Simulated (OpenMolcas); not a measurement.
**CH2S− (SMILES [CH2][S-]): a chain of runs**

Wanted: the energy (UHF/STO-3G), then the energy (CASSCF(3,3)/STO-3G), then the energy (CASPT2(3,3)/STO-3G), then a single-point energy (SC-NEVPT2(3,3)/STO-3G), then the energy (MRCI(3,3)/STO-3G) of CH2S−. 

The calculation is run with OpenMolcas 26.06.

2 further runs of the same task are left out: 1 for a known fault of the program, 1 set aside as unsound or not needed.

## Step 1: Starting point

CH2S− has 4 atoms, charge -1, and is taken as a doublet. As SMILES, `[CH2][S-]`. The C1–S2 distance was set to 2.552 Å, away from the relaxed value. At this shape a bond of the SMILES string is far longer than usual.

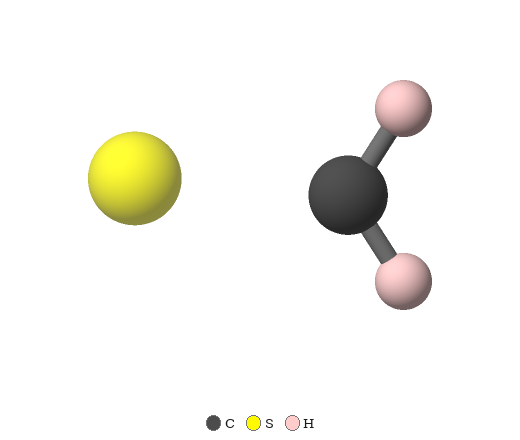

The structure, seen from a chosen angle (carbon dark grey, sulfur yellow, hydrogen pink).

## Step 2: The energy at UHF/STO-3G (run 1)

Contents of step1.input:

```
* CH2S Hartree-Fock
&GATEWAY
BASLIB=$CurrDir
COORD
4
angstrom
C        0.356836      -0.909509      -0.336389
S       -0.351220       1.263980       0.798430
H       -0.400114      -1.680139      -0.470049
H        1.102556      -0.847799      -1.126799
BASIS=STO-3G
GROUP=NoSym
&SEWARD
&SCF
UHF
CHARGE=-1
SPIN=2
SCRAMBLE=0.25
PRORBITALS=1 1
```

The basis set STO-3G is read from a file made from the Basis Set Exchange's data (not shown).

Command:

```
$ export MOLCAS_MEM=1860
$ pymolcas step1.input > step1.log
```

Log:

```text
--- Start Module: gateway ---
[...]
--- Stop Module: gateway /rc=_RC_ALL_IS_WELL_ ---
--- Start Module: seward ---
[...]
      Basis functions           16
--- Stop Module: seward /rc=_RC_ALL_IS_WELL_ ---
--- Start Module: scf ---
[...]
       Convergence after  39 Iterations
[...]
::    Total SCF energy                               -431.3606975103
[...]
      Total spin, S                                     0.7489905221
[...]
      Total electronic charge=   25.000000
      Total            charge=   -1.000000
[...]
      Dipole Moment (debye):
      Origin of the operator (angstrom)=   -0.1357    0.5860    0.4323
                   X=  6.8606E-04               Y= -1.0404E-01               Z= -1.3033E-01           Total=  1.6677E-01
      Center of Charge (angstrom)
[...]
--- Stop Module: scf /rc=_RC_ALL_IS_WELL_ ---
[...]
```

Run time: 1.9 s. Hardware: 1 thread of Arm Neoverse V2, shared host; peak memory 0.37 GiB.

## Step 3: The energy at CASSCF(3,3)/STO-3G (run 2)

Contents of step2.input:

```
&GATEWAY
 BASLIB=$CurrDir
 COORD
 4
 angstrom
 C        0.356836      -0.909509      -0.336389
 S       -0.351220       1.263980       0.798430
 H       -0.400114      -1.680139      -0.470049
 H        1.102556      -0.847799      -1.126799
 BASIS=STO-3G
 GROUP=NoSym

&SEWARD

&RASSCF
 FILEORB=$CurrDir/step1.UnaOrb
 SPIN=2
 NACTEL=3 0 0
 INACTIVE=11
 RAS2=3
 ORBLISTING=Nothing
```

The basis set STO-3G is read from a file made from the Basis Set Exchange's data (not shown).

Command:

```
$ export MOLCAS_MEM=1860
$ pymolcas step2.input > step2.log
```

Log:

```text
--- Start Module: gateway ---
[...]
--- Stop Module: gateway /rc=_RC_ALL_IS_WELL_ ---
--- Start Module: seward ---
[...]
      Basis functions           16
--- Stop Module: seward /rc=_RC_ALL_IS_WELL_ ---
--- Start Module: rasscf ---
[...]
      Number of active orbitals                  3
[...]
      Spin quantum number                      0.5
[...]
      Active orbitals                            3
[...]
      Number of CSFs                             8
[...]
      Number of root(s) required                 1
[...]
      Convergence after 16 iterations
[...]
      printout of CI-coefficients larger than  0.05 for root  1
      energy=    -431.381193
      conf/sym  111     Coeff  Weight
             1  2u0   0.94665 0.89614
             4  udu   0.16370 0.02680
             6  uud   0.09494 0.00901
             8  0u2   0.25540 0.06523
      Natural orbitals and occupation numbers for root  1
      sym 1:   1.830497   0.998146   0.171357
      ************************************************************************************************************************
      *                                                    Final results                                                     *
[...]
::    RASSCF root number  1 Total energy:   -431.38119322
[...]
      Total electronic charge=   25.000000
      Total            charge=   -1.000000
[...]
      Dipole Moment (debye):
      Origin of the operator (angstrom)=   -0.1357    0.5860    0.4323
                   X=  1.1447E-01               Y= -4.9178E-01               Z= -3.6144E-01           Total=  6.2096E-01
      Center of Charge (angstrom)
[...]
--- Stop Module: rasscf /rc=_RC_ALL_IS_WELL_ ---
[...]
```

Wall time 1.6 s (1 thread of Arm Neoverse V2, shared host); peak memory 0.37 GiB.

## Step 4: A single-point energy at CASPT2(3,3)/STO-3G (run 3)

Contents of step3.input:

```
* CH2S CASPT2

&GATEWAY
 BasLib
 $CurrDir
 Coord
 4
 angstrom
 C        0.356836      -0.909509      -0.336389
 S       -0.351220       1.263980       0.798430
 H       -0.400114      -1.680139      -0.470049
 H        1.102556      -0.847799      -1.126799
 Basis
 STO-3G
 Group
 NoSym

&SEWARD

&RASSCF
 FileOrb
 $CurrDir/step2.RasOrb
 Spin
 2
 Nactel
 3 0 0
 Inactive
 11
 Ras2
 3
 OrbListing
 Nothing

&CASPT2
 Imaginary
 0.1
 Frozen
 6
```

The basis set STO-3G is read from a file made from the Basis Set Exchange's data (not shown).

Command:

```
$ export MOLCAS_MEM=1860
$ pymolcas step3.input > step3.log
```

Log:

```text
--- Start Module: gateway ---
[...]
--- Stop Module: gateway /rc=_RC_ALL_IS_WELL_ ---
[...]
      Basis functions           16
[...]
--- Start Module: rasscf ---
[...]
      Number of active orbitals                  3
[...]
      Spin quantum number                      0.5
[...]
      Active orbitals                            3
[...]
      Number of CSFs                             8
[...]
      Number of root(s) required                 1
[...]
      Convergence after  4 iterations
[...]
      printout of CI-coefficients larger than  0.05 for root  1
      energy=    -431.381193
      conf/sym  111     Coeff  Weight
             1  2u0   0.94665 0.89614
             4  udu   0.16370 0.02680
             6  uud   0.09494 0.00901
             8  0u2   0.25540 0.06523
      Natural orbitals and occupation numbers for root  1
      sym 1:   1.830497   0.998146   0.171358
      ************************************************************************************************************************
      *                                                    Final results                                                     *
[...]
::    RASSCF root number  1 Total energy:   -431.38119322
[...]
      Total electronic charge=   25.000000
      Total            charge=   -1.000000
[...]
      Dipole Moment (debye):
      Origin of the operator (angstrom)=   -0.1357    0.5860    0.4323
                   X=  1.1447E-01               Y= -4.9182E-01               Z= -3.6147E-01           Total=  6.2100E-01
      Center of Charge (angstrom)
[...]
--- Stop Module: rasscf /rc=_RC_ALL_IS_WELL_ ---
--- Start Module: caspt2 ---
[...]
 ###    WARNING: User changed nr of frozen orbitals.                         ###
 ###############################################################################
[...]
      E2 (Variational):          -0.0350387362
      Total energy:            -431.4162319551
[...]
      Reference weight:           0.98267
[...]
::    CASPT2 Root  1     Total energy:   -431.41623196
[...]
--- Stop Module: caspt2 /rc=_RC_ALL_IS_WELL_ ---
[...]
```

Run time: 1.5 s. Hardware: 1 thread of Arm Neoverse V2, shared host; peak memory 0.37 GiB.

## Step 5: A single-point energy at SC-NEVPT2(3,3)/STO-3G (run 4)

Contents of step4.inp:

```
* CH2S NEVPT2

&GATEWAY
  BasLib=$CurrDir
  Coord
  4
  angstrom
  C        0.356836      -0.909509      -0.336389
  S       -0.351220       1.263980       0.798430
  H       -0.400114      -1.680139      -0.470049
  H        1.102556      -0.847799      -1.126799
  Basis=STO-3G
  Group=NoSym

&SEWARD

&RASSCF
  FileOrb=$CurrDir/step2.RasOrb
  Spin=2
  Nactel=3 0 0
  Inactive=11
  Ras2=3
  OrbListing=Nothing

&CASPT2
  SC-NEVPT2
  Frozen=6
```

The basis set STO-3G is read from a file made from the Basis Set Exchange's data (not shown).

Command:

```
$ export MOLCAS_MEM=1860
$ pymolcas step4.inp > step4.log
```

Log:

```text
--- Start Module: gateway ---
[...]
--- Stop Module: gateway /rc=_RC_ALL_IS_WELL_ ---
[...]
      Basis functions           16
[...]
--- Start Module: rasscf ---
[...]
      Number of active orbitals                  3
[...]
      Spin quantum number                      0.5
[...]
      Active orbitals                            3
[...]
      Number of CSFs                             8
[...]
      Number of root(s) required                 1
[...]
      Convergence after  4 iterations
[...]
      printout of CI-coefficients larger than  0.05 for root  1
      energy=    -431.381193
      conf/sym  111     Coeff  Weight
             1  2u0   0.94665 0.89614
             4  udu   0.16370 0.02680
             6  uud   0.09494 0.00901
             8  0u2   0.25540 0.06523
      Natural orbitals and occupation numbers for root  1
      sym 1:   1.830497   0.998146   0.171358
      ************************************************************************************************************************
      *                                                    Final results                                                     *
[...]
::    RASSCF root number  1 Total energy:   -431.38119322
[...]
      Total electronic charge=   25.000000
      Total            charge=   -1.000000
[...]
      Dipole Moment (debye):
      Origin of the operator (angstrom)=   -0.1357    0.5860    0.4323
                   X=  1.1447E-01               Y= -4.9182E-01               Z= -3.6147E-01           Total=  6.2100E-01
      Center of Charge (angstrom)
[...]
--- Stop Module: rasscf /rc=_RC_ALL_IS_WELL_ ---
--- Start Module: caspt2 ---
[...]
 ###    WARNING: User changed nr of frozen orbitals.                         ###
 ###############################################################################
[...]
      E2 (Variational):          -0.0342608981
[...]
      E2 (Variational):          -0.0340988580
      Total energy:            -431.4152920768
[...]
      Reference weight:           0.98451
[...]
::    SC-NEVPT2 Root  1     Total energy:   -431.41529208
[...]
--- Stop Module: caspt2 /rc=_RC_ALL_IS_WELL_ ---
[...]
```

Wall time 1.5 s (1 thread of Arm Neoverse V2, shared host); peak memory 0.37 GiB.

## Step 6: A single-point energy at MRCI(3,3)/STO-3G (run 5)

Contents of step5.inp:

```
&gateway
baslib=$CurrDir
coord
4
angstrom
C        0.356836      -0.909509      -0.336389
S       -0.351220       1.263980       0.798430
H       -0.400114      -1.680139      -0.470049
H        1.102556      -0.847799      -1.126799
basis=STO-3G
group=NoSym
&seward
&rasscf
fileorb=$CurrDir/step2.RasOrb
spin=2
nactel=3 0 0
inactive=11
ras2=3
orblisting=Nothing
&motra
lumorb
frozen=6
&guga
electrons=13
spin=2
inactive=5
active=3
ciall=1
&mrci
sdci
```

The basis set STO-3G is read from a file made from the Basis Set Exchange's data (not shown).

Command:

```
$ export MOLCAS_MEM=1860
$ pymolcas step5.inp > step5.log
```

Log:

```text
--- Start Module: gateway ---
[...]
--- Stop Module: gateway /rc=_RC_ALL_IS_WELL_ ---
[...]
      Basis functions           16
[...]
      Number of active orbitals                  3
[...]
      Spin quantum number                      0.5
[...]
      Active orbitals                            3
[...]
      Number of CSFs                             8
[...]
      Number of root(s) required                 1
[...]
      Convergence after  4 iterations
[...]
      printout of CI-coefficients larger than  0.05 for root  1
      energy=    -431.381193
      conf/sym  111     Coeff  Weight
             1  2u0   0.94665 0.89614
             4  udu   0.16370 0.02680
             6  uud   0.09494 0.00901
             8  0u2   0.25540 0.06523
      Natural orbitals and occupation numbers for root  1
      sym 1:   1.830497   0.998146   0.171358
      ************************************************************************************************************************
      *                                                    Final results                                                     *
[...]
::    RASSCF root number  1 Total energy:   -431.38119322
[...]
      Dipole Moment (debye):
      Origin of the operator (angstrom)=   -0.1357    0.5860    0.4323
                   X=  1.1447E-01               Y= -4.9182E-01               Z= -3.6147E-01           Total=  6.2100E-01
      Center of Charge (angstrom)
[...]
      *** WARNING: Default frozen orbitals is overwritten by user input.
      *** Default values:   6
[...]
--- Start Module: guga ---
[...]
--- Stop Module: guga /rc=_RC_ALL_IS_WELL_ ---
--- Start Module: mrci ---
[...]
       (But an ACPF correction will be computed)
       USE THE DEFAULT ACPF G-VALUE GFAC=  0.15384615384615385
[...]
                      CI ENERGY:  -431.43223417
[...]
                ACPF CORRECTION:    -0.00220112
[...]
      Total electronic charge=   25.000000
      Total            charge=   -1.000000
[...]
     ACPF CORRECTION:     -0.00220112
[...]
  CI State   1     Total energy:   -431.43223417     QDav:     -0.00262188     QACPF:     -0.00220112
[...]
--- Stop Module: mrci /rc=_RC_ALL_IS_WELL_ ---
[...]
```

Run time: 1.7 s. Hardware: 1 thread of Arm Neoverse V2, shared host; peak memory 0.37 GiB.

## Step 7: Outcome

```
                                             quantity          value
                      run 1, UHF/STO-3G: total energy  -431.36070 Eh
run 1, UHF/STO-3G: HOMO energy (highest over α and β)        4.10 eV
 run 1, UHF/STO-3G: LUMO energy (lowest over α and β)       15.08 eV
                              run 1, UHF/STO-3G: ⟨S²⟩          1.310
              run 2, CASSCF(3,3)/STO-3G: total energy  -431.38119 Eh
              run 3, CASPT2(3,3)/STO-3G: total energy  -431.41623 Eh
           run 4, SC-NEVPT2(3,3)/STO-3G: total energy  -431.41529 Eh
                run 5, MRCI(3,3)/STO-3G: total energy  -431.43223 Eh
```

⟨S²⟩ (run 1, UHF/STO-3G) is 1.31 where a pure doublet has 0.75: the reference is spin-contaminated. The HOMO (run 1, UHF/STO-3G) lies at positive energy, 4.10 eV: the electron is unbound at this level or held by a compact basis; values depend on the basis. Mulliken charges (run 2, CASSCF(3,3)/STO-3G) run from -0.68 on S2 to -0.05 on H3; they depend strongly on the basis. Mulliken charges (run 3, CASPT2(3,3)/STO-3G) of the CASSCF density run from -0.68 on S2 to -0.05 on H3; they depend strongly on the basis. Mulliken charges (run 4, SC-NEVPT2(3,3)/STO-3G) of the CASSCF density run from -0.68 on S2 to -0.05 on H3.
